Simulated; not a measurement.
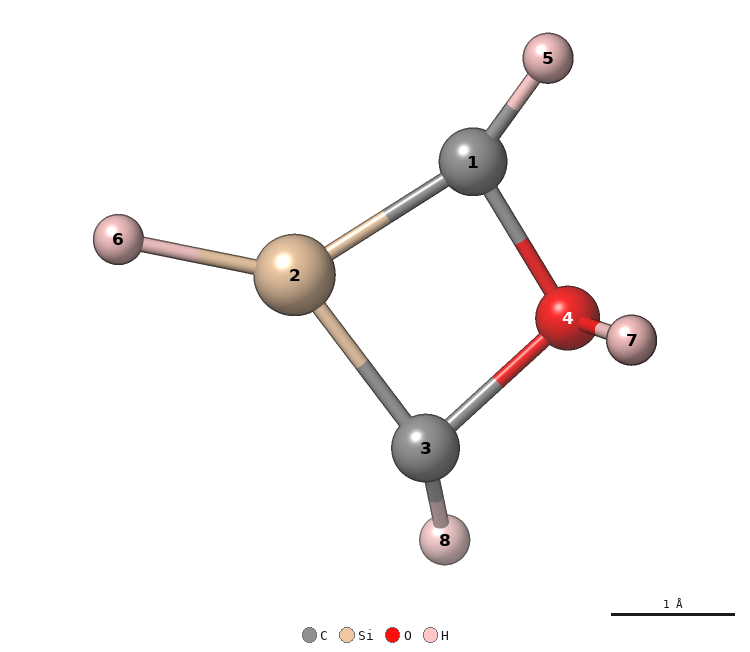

Orthographic view. Atoms fade into the background with distance from the viewer. The geometry was computed by an optimisation with PBE0-D4/def2-TZVP. No frequency run is at hand to confirm it as a minimum.

List the bonded neighbours of every atom.

C1: Si2, O4, H5
Si2: C1, C3, H6
C3: Si2, O4, H8
O4: C1, C3, H7
H5: C1
H6: Si2
H7: O4
H8: C3

Run time: the PBE0-D4/def2-TZVP run behind this (8 atoms in its input) took 20 s (wall time) on 2 threads of Intel Xeon 6975P-C. The host was shared, so the time is rough. The program was a development build.
